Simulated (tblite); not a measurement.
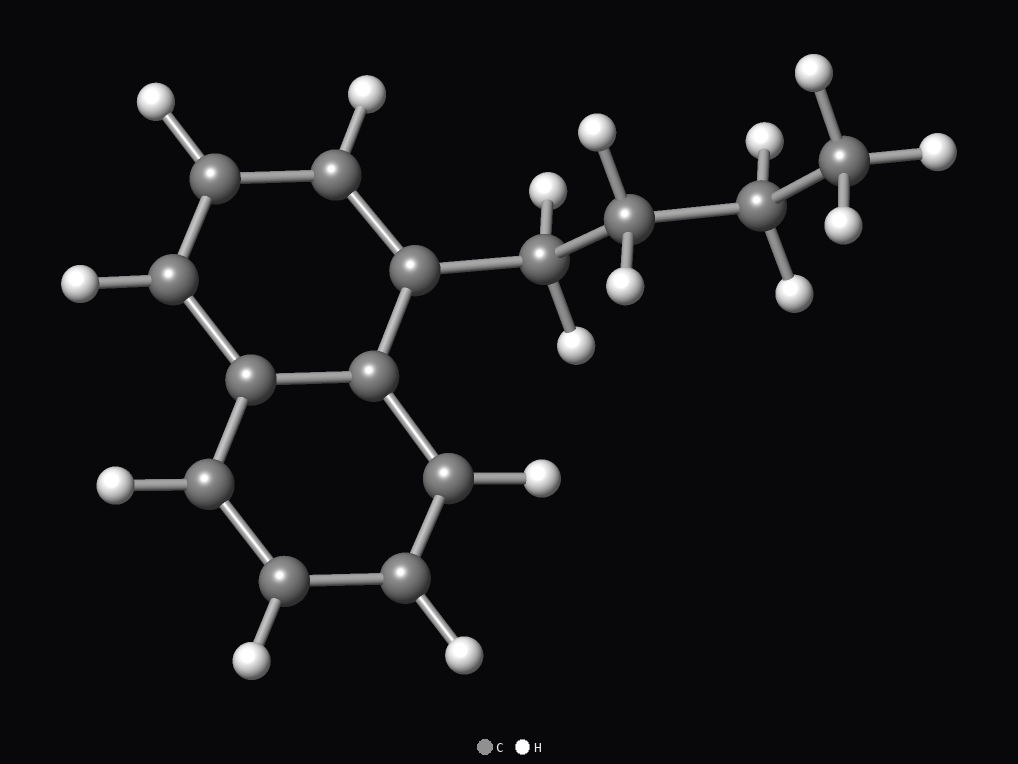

Simulated data, not a measurement (program: tblite).

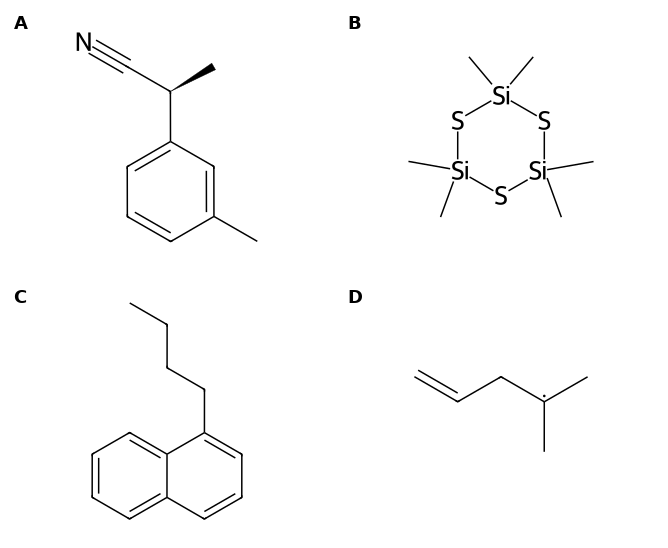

### The first picture shows one of the molecules drawn in the second. Which?

C, `CCCCc1cccc2ccccc12`.

Timing: 4 timed runs behind this (inputs of 17 to 30 atoms) took 0.29 to 5 s of wall time each, on 1 to 2 threads of Intel Xeon 6975P-C or Intel Xeon Platinum 8581C. The hosts were shared with other jobs.
